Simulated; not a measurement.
# Thickness series of a Mo/GaN/ZrN junction, part 6 of 7

Aim: the conductance of Mo/GaN/ZrN junctions as the barrier thickens. The lower electrode is Mo bcc(001), the upper one ZrN rock salt(001); the barrier is GaN zinc blende(001) (Ga and N faces). In the first transport cell, after relaxation, the nearest pair of electrode and barrier is Mo–Ga at 2.81 Å, at a slant, at the lower face and Zr–N at 2.22 Å, at a slant, at the upper one. All share a net of side 3.184 Å, which strains the lower electrode by +1.1 %, the upper one by -2.1 % and the barrier by -1.0 %, against typed lattice constants near PBE's. The first steps treat the bulk electrodes alone.

PBE DFT, plane waves, PAW files (the session's first sound run).

So far, transmission at the Fermi level (a spin, zone mean): step 5 (transmission over a wide range of energy) 0.00561; step 6 (39 atoms, atomic planes in the barrier 4, gap between the …) 0.0240; step 7 (41 atoms, atomic planes in the barrier 6, gap between the …) 0.0176. Also channels of the lower lead: step 5 1.7.

### Step 8. Conductance, 43 atoms

Level of this step: PBE DFT, plane waves, PAW files; ballistic transmission by layer matching between semi-infinite leads.

System of this step: Mo/GaN/ZrN. The cell holds 43 atoms: 11 Mo, 4 Ga, 16 N and 12 Zr. Its edges and angles: a = 3.184 Å, b = 3.184 Å, c = 66.836 Å, α = 90.0°, β = 90.0°, γ = 90.0°. Regions: left electrode, 11 atoms (11 Mo); barrier, 8 atoms (4 Ga and 4 N); right electrode, 24 atoms (12 N and 12 Zr). Vacuum lies along c.

Barrier layers are added or taken out in the middle, and the relaxed faces stay.

input.yaml

```yaml
crystal:
  lattice:
    - [3.184, 0.0, 0.0]
    - [0.0, 3.184, 0.0]
    - [0.0, 0.0, 66.8355975348]
  atoms:
    - { symbol: Mo, position: [0.0, 0.0, 0.1047346064] }
    - { symbol: Mo, position: [0.5, 0.5, 0.1282570745] }
    - { symbol: Mo, position: [0.0, 0.0, 0.1517795426] }
    - { symbol: Mo, position: [0.5, 0.5, 0.1753020108] }
    - { symbol: Mo, position: [0.0, 0.0, 0.1988244789] }
    - { symbol: Mo, position: [0.5, 0.5, 0.222346947] }
    - { symbol: Mo, position: [0.0, 0.0, 0.2458694152] }
    - { symbol: Mo, position: [0.5, 0.5, 0.2693918833] }
    - { symbol: Mo, position: [0.0, 0.0, 0.2929143514] }
    - { symbol: Mo, position: [0.5, 0.5, 0.3164368196] }
    - { symbol: Mo, position: [0.0, 0.0, 0.3373393636] }
    - { symbol: Ga, position: [0.5, 0.5, 0.3625583203] }
    - { symbol: "N", position: [0.0, 0.5, 0.3807938911] }
    - { symbol: Ga, position: [0.0, 0.0, 0.3980674823] }
    - { symbol: "N", position: [0.5, 0.0, 0.4151873684] }
    - { symbol: Ga, position: [0.5, 0.5, 0.4325031511] }
    - { symbol: "N", position: [0.0, 0.5, 0.4495398199] }
    - { symbol: Ga, position: [0.0, 0.0, 0.4669348614] }
    - { symbol: "N", position: [0.5, 0.0, 0.4839659803] }
    - { symbol: "N", position: [0.0, 0.0, 0.5165667811] }
    - { symbol: Zr, position: [0.5, 0.5, 0.50720739] }
    - { symbol: "N", position: [0.5, 0.5, 0.5485958343] }
    - { symbol: Zr, position: [0.0, 0.0, 0.5485958343] }
    - { symbol: "N", position: [0.0, 0.0, 0.5832627902] }
    - { symbol: Zr, position: [0.5, 0.5, 0.5832627902] }
    - { symbol: "N", position: [0.5, 0.5, 0.6179297462] }
    - { symbol: Zr, position: [0.0, 0.0, 0.6179297462] }
    - { symbol: "N", position: [0.0, 0.0, 0.6525967021] }
    - { symbol: Zr, position: [0.5, 0.5, 0.6525967021] }
    - { symbol: "N", position: [0.5, 0.5, 0.687263658] }
    - { symbol: Zr, position: [0.0, 0.0, 0.687263658] }
    - { symbol: "N", position: [0.0, 0.0, 0.721930614] }
    - { symbol: Zr, position: [0.5, 0.5, 0.721930614] }
    - { symbol: "N", position: [0.5, 0.5, 0.7565975699] }
    - { symbol: Zr, position: [0.0, 0.0, 0.7565975699] }
    - { symbol: "N", position: [0.0, 0.0, 0.7912645258] }
    - { symbol: Zr, position: [0.5, 0.5, 0.7912645258] }
    - { symbol: "N", position: [0.5, 0.5, 0.8259314818] }
    - { symbol: Zr, position: [0.0, 0.0, 0.8259314818] }
    - { symbol: "N", position: [0.0, 0.0, 0.8605984377] }
    - { symbol: Zr, position: [0.5, 0.5, 0.8605984377] }
    - { symbol: "N", position: [0.5, 0.5, 0.8952653936] }
    - { symbol: Zr, position: [0.0, 0.0, 0.8952653936] }
kpoints:
  mp_grid: { grid: [8, 8, 1] }
scf:
  occupations: { method: fermi_dirac, width: 0.1 }
  max_iter: 150
hamiltonian:
  xc: pbe
output:
  transmission:
    kmesh: [26, 26]
    e_range: [-0.26, 0.27]
    de: 0.0375
    leads: [[4, 5], [31, 33]]
```

The run is started by

```sh
dft run input.yaml --threads 4 --pin off --max-ram 10240MiB --backend cpu --events-out ev --progress --plain --runs-dir out
```

Numbers of over 12 decimals in the logs are rounded to 6 here.

Log:

```text
[...]
Crystal: 43 atoms, lattice volume = 677.570 Å³
Basis set: ecut = 420 eV, 13311 PW (Γ)
Bands: 258, of which v1, the nominal top of the filled ones, is band 215 counted from 1 (214 counted from 0)
Symmetry: 4 space group operations
[...]
k-points: 25 of 64
[...]
channels       : 1.600592e0 a spin
[...]
slowest decay  : 0.0586 /Å at (0.1923, 0.4615)
[...]
filled         : 1.5 meV under the level at which it is neutral
    channels       : 1.384615e0 a spin
[...]
slowest decay  : 0.1214 /Å at (0.3846, 0.0769)
  junction   : crystal 0 to crystal 1, 14.77 to 46.39 Å
    transmission   : 1.054530e-2 a spin
[...]
resistance     : 1.3613e-1 Ω µm² beyond half of each lead's own
[key lines of the parts left out:]
SCF converged after 12 iterations
Free energy (F): -126038.443629 eV
Fermi energy:    13.719947 eV
```

The job ended after 15 min (4 threads of Arm Neoverse V1, shared host; peak memory 5.3 GiB).

G = 7.3e12 S/m² (1/G = 0.137 Ω µm²), 0.65 times the step before of this kind, a change inside the error estimates. The largest error estimate is 132 %, from the leads' potential steps. In the worse lead the potential repeats within 57 meV, which the program flags as too much for a lead, so G carries that doubt.

### Step 9. Conductance, 45 atoms

System of this step: Mo/GaN/ZrN. The cell holds 45 atoms: 11 Mo, 5 Ga, 17 N and 12 Zr. Its edges and angles: a = 3.184 Å, b = 3.184 Å, c = 69.132 Å, α = 90.0°, β = 90.0°, γ = 90.0°. Regions: left electrode, 11 atoms (11 Mo); barrier, 10 atoms (5 Ga and 5 N); right electrode, 24 atoms (12 N and 12 Zr). Vacuum lies along c.

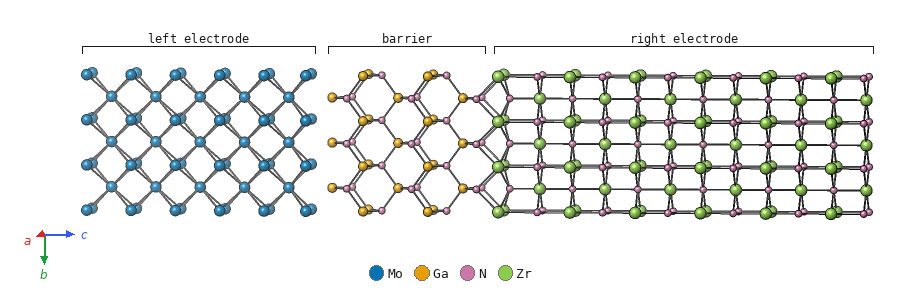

The cell of this step (molybdenum blue, gallium orange, nitrogen pink, zirconium green). 1×3×1 cells are drawn. Some periodic images of atoms are drawn too.

Barrier layers are added or taken out in the middle, and the relaxed faces stay.

input.yaml

```yaml
crystal:
  lattice:
    - [3.184, 0.0, 0.0]
    - [0.0, 3.184, 0.0]
    - [0.0, 0.0, 69.1315641588]
  atoms:
    - { symbol: Mo, position: [0.0, 0.0, 0.1012562074] }
    - { symbol: Mo, position: [0.5, 0.5, 0.1239974579] }
    - { symbol: Mo, position: [0.0, 0.0, 0.1467387083] }
    - { symbol: Mo, position: [0.5, 0.5, 0.1694799587] }
    - { symbol: Mo, position: [0.0, 0.0, 0.1922212091] }
    - { symbol: Mo, position: [0.5, 0.5, 0.2149624596] }
    - { symbol: Mo, position: [0.0, 0.0, 0.23770371] }
    - { symbol: Mo, position: [0.5, 0.5, 0.2604449604] }
    - { symbol: Mo, position: [0.0, 0.0, 0.2831862109] }
    - { symbol: Mo, position: [0.5, 0.5, 0.3059274613] }
    - { symbol: Mo, position: [0.0, 0.0, 0.3261357993] }
    - { symbol: Ga, position: [0.5, 0.5, 0.3505171954] }
    - { symbol: "N", position: [0.0, 0.5, 0.3681471346] }
    - { symbol: Ga, position: [0.0, 0.0, 0.3848470429] }
    - { symbol: "N", position: [0.5, 0.0, 0.401398351] }
    - { symbol: Ga, position: [0.5, 0.5, 0.4181390497] }
    - { symbol: "N", position: [0.0, 0.5, 0.4346099043] }
    - { symbol: Ga, position: [0.0, 0.0, 0.4513506029] }
    - { symbol: "N", position: [0.5, 0.0, 0.4678214575] }
    - { symbol: Ga, position: [0.5, 0.5, 0.4846387826] }
    - { symbol: "N", position: [0.0, 0.5, 0.5011042716] }
    - { symbol: "N", position: [0.5, 0.5, 0.5326223492] }
    - { symbol: Zr, position: [0.0, 0.0, 0.523573798] }
    - { symbol: "N", position: [0.0, 0.0, 0.5635876678] }
    - { symbol: Zr, position: [0.5, 0.5, 0.5635876678] }
    - { symbol: "N", position: [0.5, 0.5, 0.5971032803] }
    - { symbol: Zr, position: [0.0, 0.0, 0.5971032803] }
    - { symbol: "N", position: [0.0, 0.0, 0.6306188927] }
    - { symbol: Zr, position: [0.5, 0.5, 0.6306188927] }
    - { symbol: "N", position: [0.5, 0.5, 0.6641345052] }
    - { symbol: Zr, position: [0.0, 0.0, 0.6641345052] }
    - { symbol: "N", position: [0.0, 0.0, 0.6976501177] }
    - { symbol: Zr, position: [0.5, 0.5, 0.6976501177] }
    - { symbol: "N", position: [0.5, 0.5, 0.7311657302] }
    - { symbol: Zr, position: [0.0, 0.0, 0.7311657302] }
    - { symbol: "N", position: [0.0, 0.0, 0.7646813427] }
    - { symbol: Zr, position: [0.5, 0.5, 0.7646813427] }
    - { symbol: "N", position: [0.5, 0.5, 0.7981969551] }
    - { symbol: Zr, position: [0.0, 0.0, 0.7981969551] }
    - { symbol: "N", position: [0.0, 0.0, 0.8317125676] }
    - { symbol: Zr, position: [0.5, 0.5, 0.8317125676] }
    - { symbol: "N", position: [0.5, 0.5, 0.8652281801] }
    - { symbol: Zr, position: [0.0, 0.0, 0.8652281801] }
    - { symbol: "N", position: [0.0, 0.0, 0.8987437926] }
    - { symbol: Zr, position: [0.5, 0.5, 0.8987437926] }
kpoints:
  mp_grid: { grid: [8, 8, 1] }
scf:
  occupations: { method: fermi_dirac, width: 0.1 }
  max_iter: 150
hamiltonian:
  xc: pbe
output:
  transmission:
    kmesh: [26, 26]
    e_range: [-0.26, 0.27]
    de: 0.0375
    leads: [[4, 5], [33, 35]]
```

Log:

```text
Engine: dft, aarch64-unknown-linux-gnu
Pseudopotentials: kind: paw
Pseudopotential: Mo, paw, valence charge 14, recommended cutoff 420 eV (normal), Mo.paw
Pseudopotential: Ga, paw, valence charge 13, recommended cutoff 420 eV (normal), Ga.paw
Pseudopotential: N, paw, valence charge 5, recommended cutoff 420 eV (normal), N.paw
Pseudopotential: Zr, paw, valence charge 12, recommended cutoff 420 eV (normal), Zr.paw
Functional definition: PBE
  parameter kappa = 0.804
  parameter beta = 0.066725
  exchange = pbe_x(kappa = kappa, mu = beta*pi^2/3)
  correlation = pbe_c(beta = beta)
Crystal: 45 atoms, lattice volume = 700.846 Å³
Basis set: ecut = 420 eV, 13751 PW (Γ)
Bands: 269, of which v1, the nominal top of the filled ones, is band 224 counted from 1 (223 counted from 0)
Symmetry: 4 space group operations
Space group: Pmm2 (ITA 25), of the structure as read, at distance tolerance 8.9e-5 Å
k-points: 25 of 64
Non-local potential: Mo, projectors of the file, l = 0: 3, l = 1: 2, l = 2: 2, l = 3: 1
Non-local potential: Ga, projectors of the file, l = 0: 2, l = 1: 2, l = 2: 3, l = 3: 1
Non-local potential: N, projectors of the file, l = 0: 2, l = 1: 2, l = 2: 1
Non-local potential: Zr, projectors of the file, l = 0: 3, l = 1: 2, l = 2: 2, l = 3: 2
PAW form: soft (Blöchl's): semilocal exchange-correlation on the pseudo side does not see the compensation charge
PAW one-centre angular grid: Mo, 590 points (default); XC on 64 Gauss nodes
PAW one-centre angular grid: Ga, 590 points (default); XC on 64 Gauss nodes
PAW one-centre angular grid: N, 110 points (default); XC on 64 Gauss nodes
PAW one-centre angular grid: Zr, 590 points (default); XC on 64 Gauss nodes
Initial density: superposition of atomic densities (neutral atoms: chi_scale 0, normalization atom), corrected by the library's trained network
Initial wavefunctions: pseudopotential atomic-orbital guess
Functional: x = pbe(κ = 0.804, μ = 0.219515), c = pbe(β = 0.066725)
SCF iter   1: F=—  HF=-130207.010862 eV  |F-HF|=—  |Δ(HF+E_count)|=         —  Δρ=1.28e-2  dr2=2.36e2  ethr=1.77e-3  ⟨swp⟩=8.2  Hψ=28633  notcnv=0  defer=16
preconditioner: auto → LDOS  [metal: Δε(μ)=0.018 eV  Ē_g=9.009 eV  σ=0.100 eV  W_gap=0.04  n_scr=194 (ndim 8)  ℏωp=22.8 eV  f_vac=0.158  D(μ)=16.81/eV (n_scr^D=104)  β→1.0]
SCF iter   2: F=—  HF=-130206.434990 eV  |F-HF|=—  |Δ(HF+E_count)|=   5.76e-1  Δρ=4.96e-3  dr2=1.52e1  ethr=1.77e-3  ⟨swp⟩=2.4  Hψ=8126  notcnv=0  defer=28
SCF iter   3: F=—  HF=-130206.350136 eV  |F-HF|=—  |Δ(HF+E_count)|=   8.49e-2  Δρ=2.00e-3  dr2=6.47e-1  ethr=1.77e-3  ⟨swp⟩=2.2  Hψ=7421  notcnv=0  defer=29
SCF iter   4: F=—  HF=-130206.346669 eV  |F-HF|=—  |Δ(HF+E_count)|=   3.47e-3  Δρ=7.47e-4  dr2=2.33e-2  ethr=1.44e-4  ⟨swp⟩=1.4  Hψ=7084  notcnv=0  defer=37
SCF iter   5: F=—  HF=-130206.346051 eV  |F-HF|=—  |Δ(HF+E_count)|=   6.19e-4  Δρ=1.28e-4  dr2=4.12e-3  ethr=5.20e-6  ⟨swp⟩=1.9  Hψ=8360  notcnv=0  defer=34
SCF iter   6: F=—  HF=-130206.346076 eV  |F-HF|=—  |Δ(HF+E_count)|=   2.57e-5  Δρ=6.21e-5  dr2=1.96e-4  ethr=9.19e-7  ⟨swp⟩=1.7  Hψ=7699  notcnv=0  defer=34
SCF iter   7: F=—  HF=-130206.346094 eV  |F-HF|=—  |Δ(HF+E_count)|=   1.73e-5  Δρ=4.82e-5  dr2=4.71e-5  ethr=4.38e-8  ⟨swp⟩=2.4  Hψ=9950  notcnv=0  defer=34
SCF iter   8: F=—  HF=-130206.346607 eV  |F-HF|=—  |Δ(HF+E_count)|=   5.13e-4  Δρ=3.60e-5  dr2=1.91e-5  ethr=1.05e-8  ⟨swp⟩=3.0  Hψ=10655  notcnv=0  defer=31
SCF iter   9: F=—  HF=-130206.346605 eV  |F-HF|=—  |Δ(HF+E_count)|=   1.72e-6  Δρ=1.09e-5  dr2=4.13e-6  ethr=4.26e-9  ⟨swp⟩=3.0  Hψ=10426  notcnv=0  defer=31
SCF iter  10: F=—  HF=-130206.346605 eV  |F-HF|=—  |Δ(HF+E_count)|=   1.54e-8  Δρ=5.55e-6  dr2=1.19e-6  ethr=9.22e-10  ⟨swp⟩=2.6  Hψ=10220  notcnv=0  defer=31
SCF iter  11: F=—  HF=-130206.346605 eV  |F-HF|=—  |Δ(HF+E_count)|=   2.01e-8  Δρ=2.39e-6  dr2=2.39e-7  ethr=2.65e-10  ⟨swp⟩=2.4  Hψ=9451  notcnv=0  defer=31
SCF iter  12: F=-130206.346605 eV  HF=-130206.346605 eV  |F-HF|=3.21e-8  |Δ(HF+E_count)|=   1.14e-8  Δρ=1.03e-6  dr2=3.99e-8  ethr=2.23e-11  ⟨swp⟩=10.8  Hψ=18108  notcnv=0
SCF 1 converged in 12 iterations: F = -130206.346605 eV  dr2 = 3.99e-8
[...]
transmission: 1294 of 12936 steps passed
transmission: 2588 of 12936 steps passed
WARN: the run was ended behind the SCF: a stop after 3735 completed steps of the transmission. The result of record stands; what else was asked for is given out only as far as it was finished by then, or is formed of that. The run will not end as completed
SCF converged after 12 iterations
Free energy (F): -130206.346605 eV
Harris-Foulkes:  -130206.346605 eV  (|F-HF|=3.21e-8)
Internal energy: -130205.749873 eV  (E = F + TS)
E sigma→0 (E₀):  -130206.048239 eV
Entropy (-TS):   -0.596732 eV (-13.261 meV/atom)
Fermi energy:    13.608935 eV
--- Per-component energies (eV) ---
  E_band       = -2625.595647
  E_kinetic    = 11692.544967
  E_local      = -618618.141389  (includes V_loc(G=0)·N_el)
  E_nonlocal   = 5418.955008
  E_hartree    = 305129.916657
  E_xc         = -5350.269257
  E_vxc        = -6433.854100  (∫ρ·V_xc dr)
  E_paw        = -82777.703246  (= ΣΔE_a)
  E_vpaw       = -4944.861541  (= ΣTr[D̂ρ^β])
  E_aug_tail   = 0.002123  (compensation charges beyond the density's cutoff)
  E_ewald      = 254298.945264
  E_smearing   = -0.596732  (= −TS)
  E_closure    = 0.000000  (closes the sum)
  Σ components = -130206.346605   (vs F -130206.346605, Δ=0.00e0)
--- Band table (eV; the first three rows and the last of 25) ---
  k-point 0: bands = [... 220 lower, 12.5660, 12.5687, 12.7264, 12.7742, 12.8488, 12.8493, 12.9054, 12.9518, ... 41 higher]
  k-point 1: bands = [... 220 lower, 12.8135, 12.8836, 12.9879, 13.0190, 13.1433, 13.1712, 13.2717, 13.3520, ... 41 higher]
  k-point 2: bands = [... 220 lower, 13.2739, 13.3273, 13.5032, 13.5317, 13.7454, 13.7745, 13.8966, 13.9680, ... 41 higher]
  k-point 24: bands = [... 220 lower, 12.9285, 13.3353, 13.5063, 13.5116, 13.7393, 14.2480, 14.2722, 14.3528, ... 41 higher]
Error: SIGTERM received: cancelled by the caller after 3735 completed steps of the transmission, in an analysis behind the self-consistent cycle: that cycle's result was reported, and what else the deck asks for behind it is given out only as far as it was finished by then, or is formed of that: a resume of the run directory makes the rest
```

The job ended after 9.9 min (4 threads; peak memory 5.7 GiB).

The run was cut off at the time limit after its SCF cycle had converged; no result of it is taken.

The program's message: “Error: SIGTERM received: cancelled by the caller after 3735 completed steps of the transmission, in an analysis behind the self-consistent cycle: that cycle's result was reported, and what else the de …”

(Part 6 of 7 ends here.)

[Logs are printed without paths, hosts, clocks, repeated set-up lines and the standing remarks that a program may print on its own settings, such as how far it seeks lower states.]

[Hosts, paths, dates, database ids (printed as entryN), source tags and the programs' standing remarks are cut or masked in the printed files.]
